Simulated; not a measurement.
# GeH3Cl2F: molecular dynamics (part 1 of 5)

- system: GeH3Cl2F
- method: RHF/def2-SVP

It belongs to a series of runs on one base structure; here: dynamics from the highest image of the converged band. Figures and captions count atoms from 1; the log counts them from 0 in places.

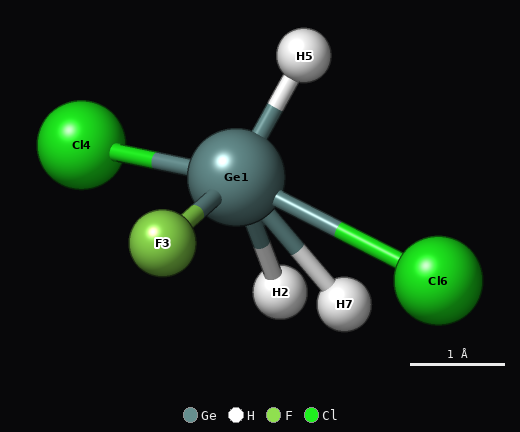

Figure 1. The structure as given in the input (ball-and-stick view, seen at a tilt; atoms are numbered from 1 in the order of the input). Sticks mark near contacts. Bond lengths as drawn: Cl–Ge 2.17 to 2.56 Å, F–Ge 1.69 Å and Ge–H 1.50 to 1.88 Å.

Input
```yaml
crystal:
  periodic: [false, false, false]
  atoms:
    - { symbol: Ge, position_ang: [0.17479, 0.243659, -0.023751] }
    - { symbol: H, position_ang: [-0.669398, 1.336933, 1.04562] }
    - { symbol: F, position_ang: [1.441822, 1.058201, -0.797901] }
    - { symbol: Cl, position_ang: [-1.456711, 0.621045, -1.396256] }
    - { symbol: H, position_ang: [0.172933, -1.238651, 0.205696] }
    - { symbol: Cl, position_ang: [1.469448, 0.45366, 2.179392] }
    - { symbol: H, position_ang: [0.007616, 1.169255, 1.609301] }
basis:
  gaussian: { orbitals: def2-SVP }
hamiltonian:
  xc: hf
md:
  timestep: 0.5
  n_steps: 200
  ensemble: nve
  temperature: 300.0
  initial_velocities: maxwell_boltzmann
  seed: 5143
```

Machine: 2 threads of AMD EPYC (Zen 5), 16 GiB of memory available, shared host.

Launched with:
```bash
dft run input.yaml --threads 2 --pin off --max-ram 3072MiB --backend cpu --events-out ev --progress --plain --runs-dir out
```

Output
```
Engine: dft, x86_64-unknown-linux-gnu
Functional definition: HF
  exchange = exact_x
  correlation = 0
983 factors; integrals over basis functions are off by at most 3.1e-4 eV
mean field evaluation 1: about -84213.7894 eV, gradient 3.3e1 eV
mean field evaluation 2: about -84213.8264 eV, gradient 3.3e1 eV
mean field evaluation 4: about -84216.5178 eV, gradient 2.4e0 eV
mean field evaluation 8: about -84216.5423 eV, gradient 2.6e-4 eV
mean field -84216.54226127 eV, -3094.9008440791 hartree, gradient 2.0e-5 eV, S^2 0.000000; 0 other end points of the search recorded, 0 dependent functions left out
the calculation of the forces begins
reference -84216.54226127 eV, -3094.9008440791 hartree; 39, 39 occupied and 58, 58 virtual orbitals, 983 factors
md step     0: t =     0.00 fs  T =   300.0 K  F+E_penalty+E_count = -84216.54226127 eV  E_kin = 0.193890 eV  conserved = -84216.34837127 eV  (35 SCF iters)
these checks for a lower state are left out or cut short: starts, cluster_reference, orbital_swaps, neighbouring_geometries, increment
983 factors; integrals over basis functions are off by at most 3.0e-4 eV
mean field evaluation 16: about -84216.5423 eV, gradient 3.7e-3 eV
mean field -84216.54232598 eV, -3094.9008464569 hartree, gradient 4.8e-5 eV, S^2 0.000000; 0 other end points of the search recorded, 0 dependent functions left out
the calculation of the forces begins
reference -84216.54232598 eV, -3094.9008464569 hartree; 39, 39 occupied and 58, 58 virtual orbitals, 983 factors
md step     1: t =     0.50 fs  T =   300.1 K  F+E_penalty+E_count = -84216.54232598 eV  E_kin = 0.193941 eV  conserved = -84216.34838529 eV  (36 SCF iters)
[... from here on the SCF iterations and repeated set-up lines of each step are left out, up to the last step ...]
md step     2: t =     1.00 fs  T =   300.2 K  F+E_penalty+E_count = -84216.54240064 eV  E_kin = 0.194013 eV  conserved = -84216.34838745 eV  (36 SCF iters)
md step     3: t =     1.50 fs  T =   300.4 K  F+E_penalty+E_count = -84216.54252201 eV  E_kin = 0.194145 eV  conserved = -84216.34837718 eV  (36 SCF iters)
md step     4: t =     2.00 fs  T =   301.0 K  F+E_penalty+E_count = -84216.54290967 eV  E_kin = 0.194553 eV  conserved = -84216.34835669 eV  (36 SCF iters)
md step     5: t =     2.50 fs  T =   302.7 K  F+E_penalty+E_count = -84216.54393472 eV  E_kin = 0.195604 eV  conserved = -84216.34833032 eV  (36 SCF iters)
md step     6: t =     3.00 fs  T =   306.0 K  F+E_penalty+E_count = -84216.54604984 eV  E_kin = 0.197745 eV  conserved = -84216.34830475 eV  (36 SCF iters)
md step     7: t =     3.50 fs  T =   311.6 K  F+E_penalty+E_count = -84216.54968605 eV  E_kin = 0.201399 eV  conserved = -84216.34828704 eV  (36 SCF iters)
md step     8: t =     4.00 fs  T =   320.1 K  F+E_penalty+E_count = -84216.55514804 eV  E_kin = 0.206867 eV  conserved = -84216.34828133 eV  (36 SCF iters)
md step     9: t =     4.50 fs  T =   331.5 K  F+E_penalty+E_count = -84216.56255448 eV  E_kin = 0.214268 eV  conserved = -84216.34828664 eV  (36 SCF iters)
md step    10: t =     5.00 fs  T =   345.9 K  F+E_penalty+E_count = -84216.57185641 eV  E_kin = 0.223560 eV  conserved = -84216.34829643 eV  (36 SCF iters)
md step    11: t =     5.50 fs  T =   363.0 K  F+E_penalty+E_count = -84216.58293309 eV  E_kin = 0.234630 eV  conserved = -84216.34830335 eV  (36 SCF iters)
md step    12: t =     6.00 fs  T =   382.8 K  F+E_penalty+E_count = -84216.59571364 eV  E_kin = 0.247412 eV  conserved = -84216.34830117 eV  (36 SCF iters)
md step    13: t =     6.50 fs  T =   405.4 K  F+E_penalty+E_count = -84216.61026758 eV  E_kin = 0.261978 eV  conserved = -84216.34828973 eV  (36 SCF iters)
md step    14: t =     7.00 fs  T =   431.0 K  F+E_penalty+E_count = -84216.62680748 eV  E_kin = 0.278532 eV  conserved = -84216.34827502 eV  (36 SCF iters)
md step    15: t =     7.50 fs  T =   460.0 K  F+E_penalty+E_count = -84216.64559651 eV  E_kin = 0.297329 eV  conserved = -84216.34826743 eV  (35 SCF iters)
md step    16: t =     8.00 fs  T =   492.8 K  F+E_penalty+E_count = -84216.66679262 eV  E_kin = 0.318516 eV  conserved = -84216.34827709 eV  (36 SCF iters)
md step    17: t =     8.50 fs  T =   529.1 K  F+E_penalty+E_count = -84216.69029767 eV  E_kin = 0.341989 eV  conserved = -84216.34830873 eV  (36 SCF iters)
md step    18: t =     9.00 fs  T =   568.4 K  F+E_penalty+E_count = -84216.71569186 eV  E_kin = 0.367334 eV  conserved = -84216.34835749 eV  (36 SCF iters)
md step    19: t =     9.50 fs  T =   609.5 K  F+E_penalty+E_count = -84216.74231771 eV  E_kin = 0.393911 eV  conserved = -84216.34840714 eV  (36 SCF iters)
md step    20: t =    10.00 fs  T =   651.5 K  F+E_penalty+E_count = -84216.76952407 eV  E_kin = 0.421087 eV  conserved = -84216.34843686 eV  (36 SCF iters)
md step    21: t =    10.50 fs  T =   694.0 K  F+E_penalty+E_count = -84216.79697290 eV  E_kin = 0.448539 eV  conserved = -84216.34843342 eV  (36 SCF iters)
md step    22: t =    11.00 fs  T =   737.1 K  F+E_penalty+E_count = -84216.82481756 eV  E_kin = 0.476414 eV  conserved = -84216.34840344 eV  (36 SCF iters)
md step    23: t =    11.50 fs  T =   781.7 K  F+E_penalty+E_count = -84216.85357123 eV  E_kin = 0.505194 eV  conserved = -84216.34837713 eV  (36 SCF iters)
md step    24: t =    12.00 fs  T =   828.2 K  F+E_penalty+E_count = -84216.88365973 eV  E_kin = 0.535275 eV  conserved = -84216.34838435 eV  (36 SCF iters)
md step    25: t =    12.50 fs  T =   876.6 K  F+E_penalty+E_count = -84216.91496656 eV  E_kin = 0.566534 eV  conserved = -84216.34843266 eV  (36 SCF iters)
md step    26: t =    13.00 fs  T =   925.6 K  F+E_penalty+E_count = -84216.94673921 eV  E_kin = 0.598243 eV  conserved = -84216.34849617 eV  (36 SCF iters)
md step    27: t =    13.50 fs  T =   973.9 K  F+E_penalty+E_count = -84216.97798511 eV  E_kin = 0.629449 eV  conserved = -84216.34853618 eV  (36 SCF iters)
md step    28: t =    14.00 fs  T =  1020.5 K  F+E_penalty+E_count = -84217.00806385 eV  E_kin = 0.659533 eV  conserved = -84216.34853073 eV  (37 SCF iters)
md step    29: t =    14.50 fs  T =  1065.4 K  F+E_penalty+E_count = -84217.03703728 eV  E_kin = 0.688551 eV  conserved = -84216.34848597 eV  (36 SCF iters)
md step    30: t =    15.00 fs  T =  1109.6 K  F+E_penalty+E_count = -84217.06556725 eV  E_kin = 0.717135 eV  conserved = -84216.34843231 eV  (37 SCF iters)
md step    31: t =    15.50 fs  T =  1154.3 K  F+E_penalty+E_count = -84217.09445825 eV  E_kin = 0.746056 eV  conserved = -84216.34840225 eV  (36 SCF iters)
md step    32: t =    16.00 fs  T =  1200.3 K  F+E_penalty+E_count = -84217.12415294 eV  E_kin = 0.775739 eV  conserved = -84216.34841347 eV  (36 SCF iters)
md step    33: t =    16.50 fs  T =  1247.1 K  F+E_penalty+E_count = -84217.15445922 eV  E_kin = 0.806000 eV  conserved = -84216.34845899 eV  (37 SCF iters)
md step    34: t =    17.00 fs  T =  1293.8 K  F+E_penalty+E_count = -84217.18466060 eV  E_kin = 0.836152 eV  conserved = -84216.34850877 eV  (36 SCF iters)
md step    35: t =    17.50 fs  T =  1339.1 K  F+E_penalty+E_count = -84217.21397424 eV  E_kin = 0.865447 eV  conserved = -84216.34852741 eV  (37 SCF iters)
md step    36: t =    18.00 fs  T =  1382.7 K  F+E_penalty+E_count = -84217.24210322 eV  E_kin = 0.893608 eV  conserved = -84216.34849531 eV  (37 SCF iters)
md step    37: t =    18.50 fs  T =  1425.2 K  F+E_penalty+E_count = -84217.26951682 eV  E_kin = 0.921087 eV  conserved = -84216.34842991 eV  (37 SCF iters)
md step    38: t =    19.00 fs  T =  1468.0 K  F+E_penalty+E_count = -84217.29718406 eV  E_kin = 0.948797 eV  conserved = -84216.34838739 eV  (37 SCF iters)
md step    39: t =    19.50 fs  T =  1512.4 K  F+E_penalty+E_count = -84217.32583089 eV  E_kin = 0.977440 eV  conserved = -84216.34839044 eV  (37 SCF iters)
md step    40: t =    20.00 fs  T =  1558.0 K  F+E_penalty+E_count = -84217.35540316 eV  E_kin = 1.006959 eV  conserved = -84216.34844433 eV  (37 SCF iters)
md step    41: t =    20.50 fs  T =  1603.9 K  F+E_penalty+E_count = -84217.38508409 eV  E_kin = 1.036579 eV  conserved = -84216.34850539 eV  (37 SCF iters)
md step    42: t =    21.00 fs  T =  1648.5 K  F+E_penalty+E_count = -84217.41395658 eV  E_kin = 1.065430 eV  conserved = -84216.34852706 eV  (37 SCF iters)
md step    43: t =    21.50 fs  T =  1691.5 K  F+E_penalty+E_count = -84217.44170129 eV  E_kin = 1.093205 eV  conserved = -84216.34849591 eV  (37 SCF iters)
md step    44: t =    22.00 fs  T =  1733.5 K  F+E_penalty+E_count = -84217.46880625 eV  E_kin = 1.120370 eV  conserved = -84216.34843621 eV  (36 SCF iters)
md step    45: t =    22.50 fs  T =  1776.0 K  F+E_penalty+E_count = -84217.49620595 eV  E_kin = 1.147819 eV  conserved = -84216.34838666 eV  (38 SCF iters)
md step    46: t =    23.00 fs  T =  1820.0 K  F+E_penalty+E_count = -84217.52466893 eV  E_kin = 1.176291 eV  conserved = -84216.34837805 eV  (37 SCF iters)
md step    47: t =    23.50 fs  T =  1865.9 K  F+E_penalty+E_count = -84217.55432035 eV  E_kin = 1.205905 eV  conserved = -84216.34841523 eV  (38 SCF iters)
md step    48: t =    24.00 fs  T =  1912.6 K  F+E_penalty+E_count = -84217.58456545 eV  E_kin = 1.236091 eV  conserved = -84216.34847465 eV  (38 SCF iters)
md step    49: t =    24.50 fs  T =  1958.7 K  F+E_penalty+E_count = -84217.61448519 eV  E_kin = 1.265935 eV  conserved = -84216.34855038 eV  (38 SCF iters)
md step    50: t =    25.00 fs  T =  2003.4 K  F+E_penalty+E_count = -84217.64331281 eV  E_kin = 1.294768 eV  conserved = -84216.34854525 eV  (37 SCF iters)
md step    51: t =    25.50 fs  T =  2046.5 K  F+E_penalty+E_count = -84217.67111759 eV  E_kin = 1.322626 eV  conserved = -84216.34849177 eV  (37 SCF iters)
md step    52: t =    26.00 fs  T =  2089.2 K  F+E_penalty+E_count = -84217.69866604 eV  E_kin = 1.350237 eV  conserved = -84216.34842922 eV  (38 SCF iters)
md step    53: t =    26.50 fs  T =  2132.8 K  F+E_penalty+E_count = -84217.72686783 eV  E_kin = 1.378460 eV  conserved = -84216.34840784 eV  (38 SCF iters)
md step    54: t =    27.00 fs  T =  2177.9 K  F+E_penalty+E_count = -84217.75603000 eV  E_kin = 1.407584 eV  conserved = -84216.34844648 eV  (38 SCF iters)
md step    55: t =    27.50 fs  T =  2223.5 K  F+E_penalty+E_count = -84217.78557940 eV  E_kin = 1.437064 eV  conserved = -84216.34851529 eV  (37 SCF iters)
md step    56: t =    28.00 fs  T =  2268.2 K  F+E_penalty+E_count = -84217.81450307 eV  E_kin = 1.465941 eV  conserved = -84216.34856252 eV  (41 SCF iters)
md step    57: t =    28.50 fs  T =  2310.9 K  F+E_penalty+E_count = -84217.84210820 eV  E_kin = 1.493557 eV  conserved = -84216.34855096 eV  (41 SCF iters)
md step    58: t =    29.00 fs  T =  2351.9 K  F+E_penalty+E_count = -84217.86851214 eV  E_kin = 1.520008 eV  conserved = -84216.34850403 eV  (41 SCF iters)
md step    59: t =    29.50 fs  T =  2392.1 K  F+E_penalty+E_count = -84217.89446469 eV  E_kin = 1.546015 eV  conserved = -84216.34844958 eV  (38 SCF iters)
md step    60: t =    30.00 fs  T =  2432.9 K  F+E_penalty+E_count = -84217.92082513 eV  E_kin = 1.572400 eV  conserved = -84216.34842491 eV  (41 SCF iters)
md step    61: t =    30.50 fs  T =  2474.9 K  F+E_penalty+E_count = -84217.94797689 eV  E_kin = 1.599529 eV  conserved = -84216.34844805 eV  (41 SCF iters)
md step    62: t =    31.00 fs  T =  2517.5 K  F+E_penalty+E_count = -84217.97556281 eV  E_kin = 1.627051 eV  conserved = -84216.34851160 eV  (41 SCF iters)
md step    63: t =    31.50 fs  T =  2559.3 K  F+E_penalty+E_count = -84218.00263946 eV  E_kin = 1.654077 eV  conserved = -84216.34856272 eV  (41 SCF iters)
md step    64: t =    32.00 fs  T =  2598.9 K  F+E_penalty+E_count = -84218.02827515 eV  E_kin = 1.679689 eV  conserved = -84216.34858662 eV  (40 SCF iters)
md step    65: t =    32.50 fs  T =  2635.8 K  F+E_penalty+E_count = -84218.05206506 eV  E_kin = 1.703508 eV  conserved = -84216.34855753 eV  (41 SCF iters)
md step    66: t =    33.00 fs  T =  2670.5 K  F+E_penalty+E_count = -84218.07442027 eV  E_kin = 1.725923 eV  conserved = -84216.34849736 eV  (30 SCF iters)
md step    67: t =    33.50 fs  T =  2704.3 K  F+E_penalty+E_count = -84218.09621530 eV  E_kin = 1.747758 eV  conserved = -84216.34845778 eV  (30 SCF iters)
md step    68: t =    34.00 fs  T =  2738.0 K  F+E_penalty+E_count = -84218.11803673 eV  E_kin = 1.769561 eV  conserved = -84216.34847569 eV  (30 SCF iters)
md step    69: t =    34.50 fs  T =  2771.3 K  F+E_penalty+E_count = -84218.13963099 eV  E_kin = 1.791089 eV  conserved = -84216.34854244 eV  (30 SCF iters)
md step    70: t =    35.00 fs  T =  2802.8 K  F+E_penalty+E_count = -84218.16002913 eV  E_kin = 1.811418 eV  conserved = -84216.34861124 eV  (30 SCF iters)
md step    71: t =    35.50 fs  T =  2830.9 K  F+E_penalty+E_count = -84218.17824008 eV  E_kin = 1.829602 eV  conserved = -84216.34863777 eV  (30 SCF iters)
md step    72: t =    36.00 fs  T =  2855.2 K  F+E_penalty+E_count = -84218.19391745 eV  E_kin = 1.845305 eV  conserved = -84216.34861237 eV  (30 SCF iters)
md step    73: t =    36.50 fs  T =  2876.3 K  F+E_penalty+E_count = -84218.20750712 eV  E_kin = 1.858945 eV  conserved = -84216.34856181 eV  (29 SCF iters)
md step    74: t =    37.00 fs  T =  2895.4 K  F+E_penalty+E_count = -84218.21984533 eV  E_kin = 1.871321 eV  conserved = -84216.34852474 eV  (29 SCF iters)
md step    75: t =    37.50 fs  T =  2913.5 K  F+E_penalty+E_count = -84218.23154904 eV  E_kin = 1.883020 eV  conserved = -84216.34852936 eV  (29 SCF iters)
md step    76: t =    38.00 fs  T =  2930.5 K  F+E_penalty+E_count = -84218.24257747 eV  E_kin = 1.894000 eV  conserved = -84216.34857737 eV  (29 SCF iters)
md step    77: t =    38.50 fs  T =  2945.3 K  F+E_penalty+E_count = -84218.25220473 eV  E_kin = 1.903561 eV  conserved = -84216.34864358 eV  (29 SCF iters)
md step    78: t =    39.00 fs  T =  2956.4 K  F+E_penalty+E_count = -84218.25941517 eV  E_kin = 1.910727 eV  conserved = -84216.34868817 eV  (29 SCF iters)
md step    79: t =    39.50 fs  T =  2962.8 K  F+E_penalty+E_count = -84218.26351809 eV  E_kin = 1.914836 eV  conserved = -84216.34868185 eV  (29 SCF iters)
md step    80: t =    40.00 fs  T =  2964.5 K  F+E_penalty+E_count = -84218.26460209 eV  E_kin = 1.915974 eV  conserved = -84216.34862829 eV  (29 SCF iters)
md step    81: t =    40.50 fs  T =  2962.9 K  F+E_penalty+E_count = -84218.26347550 eV  E_kin = 1.914907 eV  conserved = -84216.34856811 eV  (36 SCF iters)
md step    82: t =    41.00 fs  T =  2959.2 K  F+E_penalty+E_count = -84218.26105434 eV  E_kin = 1.912504 eV  conserved = -84216.34855013 eV  (36 SCF iters)
md step    83: t =    41.50 fs  T =  2953.8 K  F+E_penalty+E_count = -84218.25763985 eV  E_kin = 1.909051 eV  conserved = -84216.34858901 eV  (36 SCF iters)
md step    84: t =    42.00 fs  T =  2946.1 K  F+E_penalty+E_count = -84218.25270227 eV  E_kin = 1.904050 eV  conserved = -84216.34865192 eV  (36 SCF iters)
md step    85: t =    42.50 fs  T =  2934.7 K  F+E_penalty+E_count = -84218.24536668 eV  E_kin = 1.896679 eV  conserved = -84216.34868751 eV  (36 SCF iters)
md step    86: t =    43.00 fs  T =  2918.9 K  F+E_penalty+E_count = -84218.23517472 eV  E_kin = 1.886507 eV  conserved = -84216.34866800 eV  (36 SCF iters)
md step    87: t =    43.50 fs  T =  2899.4 K  F+E_penalty+E_count = -84218.22250649 eV  E_kin = 1.873901 eV  conserved = -84216.34860508 eV  (36 SCF iters)
md step    88: t =    44.00 fs  T =  2877.7 K  F+E_penalty+E_count = -84218.20840629 eV  E_kin = 1.859871 eV  conserved = -84216.34853502 eV  (35 SCF iters)
md step    89: t =    44.50 fs  T =  2855.5 K  F+E_penalty+E_count = -84218.19401688 eV  E_kin = 1.845523 eV  conserved = -84216.34849402 eV  (29 SCF iters)
md step    90: t =    45.00 fs  T =  2833.9 K  F+E_penalty+E_count = -84218.18001587 eV  E_kin = 1.831519 eV  conserved = -84216.34849729 eV  (29 SCF iters)
md step    91: t =    45.50 fs  T =  2812.7 K  F+E_penalty+E_count = -84218.16637771 eV  E_kin = 1.817846 eV  conserved = -84216.34853172 eV  (29 SCF iters)
md step    92: t =    46.00 fs  T =  2791.3 K  F+E_penalty+E_count = -84218.15257915 eV  E_kin = 1.804017 eV  conserved = -84216.34856189 eV  (29 SCF iters)
md step    93: t =    46.50 fs  T =  2769.0 K  F+E_penalty+E_count = -84218.13814629 eV  E_kin = 1.789595 eV  conserved = -84216.34855178 eV  (29 SCF iters)
md step    94: t =    47.00 fs  T =  2746.0 K  F+E_penalty+E_count = -84218.12322446 eV  E_kin = 1.774737 eV  conserved = -84216.34848719 eV  (29 SCF iters)
md step    95: t =    47.50 fs  T =  2723.8 K  F+E_penalty+E_count = -84218.10878333 eV  E_kin = 1.760389 eV  conserved = -84216.34839416 eV  (29 SCF iters)
md step    96: t =    48.00 fs  T =  2704.5 K  F+E_penalty+E_count = -84218.09622294 eV  E_kin = 1.747899 eV  conserved = -84216.34832390 eV  (29 SCF iters)
md step    97: t =    48.50 fs  T =  2689.6 K  F+E_penalty+E_count = -84218.08661127 eV  E_kin = 1.738299 eV  conserved = -84216.34831223 eV  (29 SCF iters)
md step    98: t =    49.00 fs  T =  2679.6 K  F+E_penalty+E_count = -84218.08015675 eV  E_kin = 1.731809 eV  conserved = -84216.34834786 eV  (29 SCF iters)
md step    99: t =    49.50 fs  T =  2673.7 K  F+E_penalty+E_count = -84218.07637364 eV  E_kin = 1.727990 eV  conserved = -84216.34838334 eV  (29 SCF iters)
md step   100: t =    50.00 fs  T =  2671.2 K  F+E_penalty+E_count = -84218.07478302 eV  E_kin = 1.726406 eV  conserved = -84216.34837671 eV  (29 SCF iters)
md step   101: t =    50.50 fs  T =  2672.5 K  F+E_penalty+E_count = -84218.07554217 eV  E_kin = 1.727220 eV  conserved = -84216.34832240 eV  (29 SCF iters)
md step   102: t =    51.00 fs  T =  2678.8 K  F+E_penalty+E_count = -84218.07953394 eV  E_kin = 1.731285 eV  conserved = -84216.34824873 eV  (29 SCF iters)
md step   103: t =    51.50 fs  T =  2691.8 K  F+E_penalty+E_count = -84218.08792796 eV  E_kin = 1.739732 eV  conserved = -84216.34819603 eV  (29 SCF iters)
md step   104: t =    52.00 fs  T =  2712.9 K  F+E_penalty+E_count = -84218.10155746 eV  E_kin = 1.753366 eV  conserved = -84216.34819114 eV  (29 SCF iters)
md step   105: t =    52.50 fs  T =  2742.2 K  F+E_penalty+E_count = -84218.12049817 eV  E_kin = 1.772264 eV  conserved = -84216.34823413 eV  (29 SCF iters)
md step   106: t =    53.00 fs  T =  2778.5 K  F+E_penalty+E_count = -84218.14406723 eV  E_kin = 1.795769 eV  conserved = -84216.34829812 eV  (29 SCF iters)
md step   107: t =    53.50 fs  T =  2820.5 K  F+E_penalty+E_count = -84218.17124295 eV  E_kin = 1.822899 eV  conserved = -84216.34834397 eV  (30 SCF iters)
md step   108: t =    54.00 fs  T =  2867.0 K  F+E_penalty+E_count = -84218.20127963 eV  E_kin = 1.852936 eV  conserved = -84216.34834320 eV  (29 SCF iters)
md step   109: t =    54.50 fs  T =  2917.9 K  F+E_penalty+E_count = -84218.23413885 eV  E_kin = 1.885836 eV  conserved = -84216.34830236 eV  (29 SCF iters)
md step   110: t =    55.00 fs  T =  2974.0 K  F+E_penalty+E_count = -84218.27038652 eV  E_kin = 1.922122 eV  conserved = -84216.34826410 eV  (29 SCF iters)
md step   111: t =    55.50 fs  T =  3036.2 K  F+E_penalty+E_count = -84218.31055436 eV  E_kin = 1.962278 eV  conserved = -84216.34827587 eV  (29 SCF iters)
md step   112: t =    56.00 fs  T =  3104.0 K  F+E_penalty+E_count = -84218.35443934 eV  E_kin = 2.006091 eV  conserved = -84216.34834826 eV  (29 SCF iters)
md step   113: t =    56.50 fs  T =  3175.8 K  F+E_penalty+E_count = -84218.40094830 eV  E_kin = 2.052503 eV  conserved = -84216.34844481 eV  (29 SCF iters)
```

The run behind this (7 atoms in its input) needed 2.1 min of wall time on 2 threads of AMD EPYC 9R45 (Zen 5). The machine was shared with other jobs. The program was a development build.
